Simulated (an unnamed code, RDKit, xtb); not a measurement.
# C6H9ClO: which of the isomers drawn lies lowest?, part 2 of 2

Which of a sample of isomers of C6H9ClO is the most stable in the gas at 298.15 K, and what are its properties? The sample is small against all isomers, and the most stable one of this formula need not be in it.

xtb, the unnamed code and PySCF; isolated molecules.

## Step 7: Harmonic analysis of the finalists

The lowest few in one piece go on as finalists (c242a drops out). In this search the thermal terms come from GFN2-xTB at its own nearest minimum. The first, c465a:

Input file start.xyz:

```xyz
17
c465a
C     -1.105362    -1.317988    -0.032748
C     -1.855438    -0.331494     0.848554
C     -0.911868     0.549734     1.680674
C      0.130436     1.208866     0.788660
C      0.950634     0.175533     0.029687
C      0.038712    -0.712044    -0.830497
Cl     1.227583     2.248480     1.790736
O     -1.408950    -2.487904    -0.110069
H     -2.559224    -0.891397     1.481763
H     -2.455052     0.310655     0.174431
H     -0.387758    -0.063811     2.434259
H     -1.480979     1.315617     2.230335
H     -0.357095     1.902150     0.081533
H      1.497327    -0.442556     0.763248
H      1.706980     0.675115    -0.595573
H     -0.417365    -0.098721    -1.631848
H      0.597258    -1.525557    -1.316279
```

Run with:

```console
xtb start.xyz --gfn 2 --ohess tight
```

The program printed, cut to the lines that bear on the results:

```text
* xtb version 6.7.1
[...]
          :  # basis functions                  47          :
[...]
          :  # electrons                        46          :
[...]
          :  Hamiltonian                  GFN2-xTB          :
[...]
          :  net charge                          0          :
          :  unpaired electrons                  0          :
[...]
   *** convergence criteria satisfied after 13 iterations ***
[...]
   *** GEOMETRY OPTIMIZATION CONVERGED AFTER 10 ITERATIONS ***
[...]
   *** convergence criteria satisfied after 3 iterations ***
[...]
         ::                     SUMMARY                     ::
         :::::::::::::::::::::::::::::::::::::::::::::::::::::
         :: total energy             -26.063565968169 Eh    ::
         :: gradient norm              0.000114077208 Eh/a0 ::
         :: HOMO-LUMO gap              3.841625061355 eV    ::
         ::.................................................::
         :: SCC energy               -26.339801428430 Eh    ::
         :: -> isotropic ES            0.031080364913 Eh    ::
         :: -> anisotropic ES          0.000685685731 Eh    ::
         :: -> anisotropic XC          0.009513793383 Eh    ::
         :: -> dispersion             -0.012966485395 Eh    ::
         :: repulsion energy           0.276235460262 Eh    ::
         :: add. restraining           0.000000000000 Eh    ::
         :: total charge               0.000000000000 e     ::
         :::::::::::::::::::::::::::::::::::::::::::::::::::::
[...]
        23        2.0000           -0.4042570             -11.0004 (HOMO)
        24                         -0.2630804              -7.1588 (LUMO)
[...]
molecular dipole:
                 x           y           z       tot (Debye)
 q only:       -0.283       0.444      -0.420
   full:       -0.238       0.699      -0.427       2.167
molecular quadrupole (traceless):
[...]
          | TOTAL ENERGY              -26.063565968306 Eh   |
          | TOTAL ENTHALPY            -25.916164678154 Eh   |
          | TOTAL FREE ENERGY         -25.957513331803 Eh   |
          | GRADIENT NORM               0.000112311524 Eh/α |
[...]
```

## Step 8: Zero-point energy and free-energy terms

As xtb prints them, at 298.15 K, with its own treatment of low modes:

| label | SMILES | spin | lowest mode (cm⁻¹) | zero-point (kcal/mol) | G − E (kcal/mol) |
| --- | --- | --- | --- | --- | --- |
| c465a | O=C1CCC(Cl)CC1 | singlet | 63 | 87.1 | 66.5 |
| c869b | CCC1(C(=O)Cl)CC1 | singlet | 56 | 85.7 | 64.5 |
| c515a | C[C@H]1C[C@@H](C(=O)Cl)C1 | singlet | 21 | 86.2 | 64.9 |

## Step 9: Last filter: a higher level

Each finalist gets a single point at CCSD(T)/def2-SVP + MP2/def2-TZVPP - MP2/def2-SVP.

c465a, CCSD(T)/def2-SVP:

Input file input.yaml:

```yaml
crystal:
  periodic: [false, false, false]
  atoms:
    - symbol: C
      position_ang: [-1.105362, -1.317988, -0.032748]
    - symbol: C
      position_ang: [-1.855438, -0.331494, 0.848554]
    - symbol: C
      position_ang: [-0.911868, 0.549734, 1.680674]
    - symbol: C
      position_ang: [0.130436, 1.208866, 0.788660]
    - symbol: C
      position_ang: [0.950634, 0.175533, 0.029687]
    - symbol: C
      position_ang: [0.038712, -0.712044, -0.830497]
    - symbol: Cl
      position_ang: [1.227583, 2.248480, 1.790736]
    - symbol: O
      position_ang: [-1.408950, -2.487904, -0.110069]
    - symbol: H
      position_ang: [-2.559224, -0.891397, 1.481763]
    - symbol: H
      position_ang: [-2.455052, 0.310655, 0.174431]
    - symbol: H
      position_ang: [-0.387758, -0.063811, 2.434259]
    - symbol: H
      position_ang: [-1.480979, 1.315617, 2.230335]
    - symbol: H
      position_ang: [-0.357095, 1.902150, 0.081533]
    - symbol: H
      position_ang: [1.497327, -0.442556, 0.763248]
    - symbol: H
      position_ang: [1.706980, 0.675115, -0.595573]
    - symbol: H
      position_ang: [-0.417365, -0.098721, -1.631848]
    - symbol: H
      position_ang: [0.597258, -1.525557, -1.316279]
basis:
  gaussian:
    orbitals: def2-SVP
correlation:
  method: ccsd_t
  frozen_orbitals: {O: 1, C: 1, Cl: 5, H: 0}
```

Run with:

```console
dft run input.yaml --threads 4 --pin off --max-ram 7830MiB --events-out events.jsonl --progress --plain --runs-dir runs
```

The program printed, cut to the lines that bear on the results:

```text
Warning: RAYON_NUM_THREADS=4 ignored (pool sized by the plan → 4); use --threads N
Functional definition: HF
  name "HF"
[...]
1635 factors; integrals over basis functions are off by at most 1.2e-3 eV
[...]
mean field -20856.11181476 eV, -766.4479724121 hartree, gradient 2.4e-6 eV, S^2 0.000000; 0 other end points of the search recorded, 0 dependent functions left out
12 core orbitals not correlated: weight in the atoms' cores, before any rotation towards them, 1.000 or more for the frozen orbitals, at most 0.000 for the correlated occupied ones
reference -20856.11181476 eV, -766.4479724121 hartree; 23, 23 occupied and 126, 126 virtual orbitals, 1635 factors
second order -31.00315693 eV of doubles, -0.00000000 eV of singles
cycle   1  -31.94945419 eV  change   -9.5e-1 eV  update   1.3e-1
[...]
cycle   9  -32.94946160 eV  change   -2.4e-5 eV  update   2.6e-5
perturbative correction -1.09276655 eV, -0.0401584299 hartree
Total energy: -20890.15404291 eV, -767.6990012218 hartree
```

Wall time 67 s (4 threads of Arm Neoverse V1, shared host); peak memory 1.8 GiB.

## Step 10: c465a at MP2/def2-TZVPP

Input file input.yaml:

```yaml
basis:
  gaussian:
    orbitals: def2-TZVPP
crystal:
  periodic: [false, false, false]
  atoms:
    - {symbol: C, position_ang: [-1.105362, -1.317988, -0.032748]}
    - {symbol: C, position_ang: [-1.855438, -0.331494, 0.848554]}
    - {symbol: C, position_ang: [-0.911868, 0.549734, 1.680674]}
    - {symbol: C, position_ang: [0.130436, 1.208866, 0.788660]}
    - {symbol: C, position_ang: [0.950634, 0.175533, 0.029687]}
    - {symbol: C, position_ang: [0.038712, -0.712044, -0.830497]}
    - {symbol: Cl, position_ang: [1.227583, 2.248480, 1.790736]}
    - {symbol: O, position_ang: [-1.408950, -2.487904, -0.110069]}
    - {symbol: H, position_ang: [-2.559224, -0.891397, 1.481763]}
    - {symbol: H, position_ang: [-2.455052, 0.310655, 0.174431]}
    - {symbol: H, position_ang: [-0.387758, -0.063811, 2.434259]}
    - {symbol: H, position_ang: [-1.480979, 1.315617, 2.230335]}
    - {symbol: H, position_ang: [-0.357095, 1.902150, 0.081533]}
    - {symbol: H, position_ang: [1.497327, -0.442556, 0.763248]}
    - {symbol: H, position_ang: [1.706980, 0.675115, -0.595573]}
    - {symbol: H, position_ang: [-0.417365, -0.098721, -1.631848]}
    - {symbol: H, position_ang: [0.597258, -1.525557, -1.316279]}
correlation:
  method: mp2
  frozen_orbitals: {O: 1, C: 1, Cl: 5, H: 0}
```

Run with:

```console
dft run input.yaml --threads 4 --pin off --max-ram 7830MiB --events-out events.jsonl --progress --plain --runs-dir runs
```

The program printed:

```text
Warning: RAYON_NUM_THREADS=4 ignored (pool sized by the plan → 4); use --threads N
Functional definition: HF
  name "HF"
  exchange = exact_x
  correlation = 0
2305 factors; integrals over basis functions are off by at most 7.4e-4 eV
mean field evaluation 1: about -20863.8225 eV, gradient 4.6e1 eV
mean field evaluation 2: about -20864.2270 eV, gradient 4.6e1 eV
mean field evaluation 4: about -20869.6701 eV, gradient 6.8e0 eV
mean field evaluation 8: about -20869.8131 eV, gradient 5.8e-1 eV
mean field evaluation 16: about -20869.8155 eV, gradient 2.9e-6 eV
mean field -20869.81547250 eV, -766.9515725453 hartree, gradient 2.9e-6 eV, S^2 0.000000; 0 other end points of the search recorded, 0 dependent functions left out
12 core orbitals not correlated: weight in the atoms' cores, before any rotation towards them, 1.000 or more for the frozen orbitals, at most 0.000 for the correlated occupied ones
reference -20869.81547250 eV, -766.9515725453 hartree; 23, 23 occupied and 350, 350 virtual orbitals, 2305 factors
second order -38.59834115 eV of doubles, -0.00000000 eV of singles
Total energy: -20908.41381365 eV, -768.3700354198 hartree
```

Wall time 15 s (4 threads of Arm Neoverse V1, shared host); peak memory 1.7 GiB.

## Step 11: c869b at CCSD(T)/def2-SVP

Input file input.yaml:

```yaml
crystal:
  periodic: [false, false, false]
  atoms:
    - {symbol: C, position_ang: [0.227669, -0.400072, 1.553391]}
    - {symbol: C, position_ang: [1.288001, 0.094224, 0.574571]}
    - {symbol: C, position_ang: [0.713277, 0.628688, -0.729738]}
    - {symbol: C, position_ang: [-0.009417, 1.913098, -0.568238]}
    - {symbol: C, position_ang: [1.487312, 0.400593, -2.024976]}
    - {symbol: C, position_ang: [0.245407, -0.374966, -1.773648]}
    - {symbol: Cl, position_ang: [-0.795603, 2.546618, -2.102786]}
    - {symbol: O, position_ang: [-0.108305, 2.548390, 0.431914]}
    - {symbol: H, position_ang: [-0.442348, 0.417247, 1.857970]}
    - {symbol: H, position_ang: [0.694789, -0.806904, 2.463365]}
    - {symbol: H, position_ang: [-0.386640, -1.197880, 1.105088]}
    - {symbol: H, position_ang: [1.978578, -0.728329, 0.321456]}
    - {symbol: H, position_ang: [1.898831, 0.884820, 1.042730]}
    - {symbol: H, position_ang: [2.456540, -0.091763, -1.901903]}
    - {symbol: H, position_ang: [1.452466, 1.195164, -2.773942]}
    - {symbol: H, position_ang: [0.331793, -1.423102, -1.470529]}
    - {symbol: H, position_ang: [-0.645215, -0.122353, -2.353413]}
basis:
  gaussian:
    orbitals: def2-SVP
correlation:
  method: ccsd_t
  frozen_orbitals: {O: 1, C: 1, Cl: 5, H: 0}
```

Run with:

```console
dft run input.yaml --threads 4 --pin off --max-ram 7830MiB --events-out events.jsonl --progress --plain --runs-dir runs
```

The program printed, cut to the lines that bear on the results:

```text
Warning: RAYON_NUM_THREADS=4 ignored (pool sized by the plan → 4); use --threads N
Functional definition: HF
  name "HF"
[...]
1631 factors; integrals over basis functions are off by at most 1.2e-3 eV
[...]
mean field -20855.19658493 eV, -766.4143383362 hartree, gradient 1.7e-6 eV, S^2 0.000000; 0 other end points of the search recorded, 0 dependent functions left out
12 core orbitals not correlated: weight in the atoms' cores, before any rotation towards them, 1.000 or more for the frozen orbitals, at most 0.000 for the correlated occupied ones
reference -20855.19658493 eV, -766.4143383362 hartree; 23, 23 occupied and 126, 126 virtual orbitals, 1631 factors
second order -31.34498433 eV of doubles, -0.00000000 eV of singles
cycle   1  -32.08469475 eV  change   -7.4e-1 eV  update   1.4e-1
[...]
cycle   9  -33.12396645 eV  change   -2.6e-5 eV  update   4.0e-5
perturbative correction -1.15978804 eV, -0.0426214244 hartree
Total energy: -20889.48033942 eV, -767.6742430753 hartree
```

Run time: 62 s. Hardware: 4 threads of Arm Neoverse V1, shared host; peak memory 1.8 GiB.

## Step 12: The ranking

Energies in kcal/mol from c465a; G adds the thermal terms to the CCSD(T)/def2-SVP + MP2/def2-TZVPP - MP2/def2-SVP energy. The columns left of the relaxed level are at the tight-binding geometries.

| label | SMILES | spin | GFN2-xTB | HF/STO-3G | r2SCAN-D4/def2-SVP | r2SCAN-D4/def2-SVP, relaxed | HF/def2-SVP | MP2/def2-SVP | CCSD(T)/def2-SVP + MP2/def2-TZVPP - MP2/def2-SVP | G | share at equilibrium | T1 |
| --- | --- | --- | --- | --- | --- | --- | --- | --- | --- | --- | --- | --- |
| c465a | O=C1CCC(Cl)CC1 | singlet | 0.0 | 0.0 | 0.0 | 0.0 | 0.0 | 0.0 | 0.0 | 0.0 | 100.0 % | 0.011 |
| c515a | C[C@H]1C[C@@H](C(=O)Cl)C1 | singlet | 9.7 | 21.2 | 15.2 | 13.8 | 19.3 | 14.7 | 16.7 | 15.1 | < 0.1 % | 0.012 |
| c869b | CCC1(C(=O)Cl)CC1 | singlet | 14.9 | 38.5 | 13.0 | 12.3 | 21.1 | 13.2 | 17.8 | 15.7 | < 0.1 % | 0.012 |

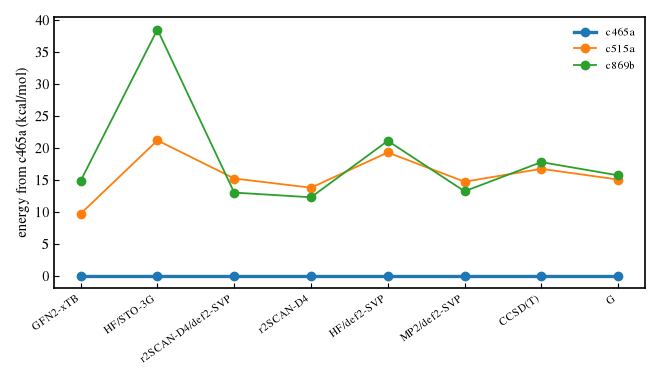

The finalists at each level, measured from c465a.

Lowest found: c465a, `O=C1CCC(Cl)CC1`, a singlet. Some bond lengths: C1–C2 1.521 Å, C2–C3 1.536 Å, C3–C4 1.522 Å, C4–C5 1.522 Å, C1–C6 1.521 Å, C5–C6 1.536 Å, C4–Cl7 1.813 Å, C1–O8 1.211 Å, C2–H9 1.100 Å, C2–H10 1.107 Å, C3–H11 1.104 Å, C3–H12 1.101 Å, C4–H13 1.104 Å, C5–H14 1.104 Å, C5–H15 1.101 Å, C6–H16 1.107 Å. Some angles: C1–C2–C3 112.5°, C2–C1–C6 114.6°, C2–C1–O8 122.7°, C6–C1–O8 122.7°, C2–C3–C4 110.6°, C3–C4–C5 111.5°, C3–C4–Cl7 109.8°, C5–C4–Cl7 109.8°, C4–C5–C6 110.6°, C1–C6–C5 112.5°.

```xyz
17

C    -1.1054   -1.3180   -0.0327
C    -1.8554   -0.3315    0.8486
C    -0.9119    0.5497    1.6807
C     0.1304    1.2089    0.7887
C     0.9506    0.1755    0.0297
C     0.0387   -0.7120   -0.8305
Cl    1.2276    2.2485    1.7907
O    -1.4089   -2.4879   -0.1101
H    -2.5592   -0.8914    1.4818
H    -2.4551    0.3107    0.1744
H    -0.3878   -0.0638    2.4343
H    -1.4810    1.3156    2.2303
H    -0.3571    1.9022    0.0815
H     1.4973   -0.4426    0.7632
H     1.7070    0.6751   -0.5956
H    -0.4174   -0.0987   -1.6318
H     0.5973   -1.5256   -1.3163
```

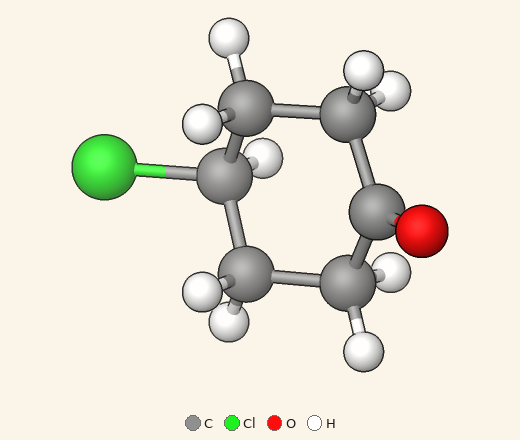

The lowest structure found, seen from a chosen angle (carbon grey, chlorine green, oxygen red, hydrogen white).

## Step 13: Outcome

This closing draws on all 2 parts.

```
                                 quantity                                                                     value
                   lowest structure found                                                   O=C1CCC(Cl)CC1, singlet
                            next finalist             C[C@H]1C[C@@H](C(=O)Cl)C1, singlet, 15.1 kcal/mol higher in G
share at equilibrium, among the finalists                                                                   100.0 %
                                   funnel  34 starts, 32 minima at GFN2-xTB, 18 screening runs, 4 relaxed, 3 ranked
```

The search ends on `O=C1CCC(Cl)CC1`. Among the finalists first place is clear (15.1 kcal/mol); structures outside the list aren't covered. GFN2-xTB, HF/STO-3G, r2SCAN-D4/def2-SVP, r2SCAN-D4/def2-SVP, relaxed, HF/def2-SVP and MP2/def2-SVP already put its bonding pattern lowest among the structures in one piece. 6 minima inside the window were never screened. Lowest found is not proven lowest: the search is finite, and each finalist counts with one conformer. Only 14 drawn patterns were tried, so whole families of isomers are missing, and the result ranks this sample alone.
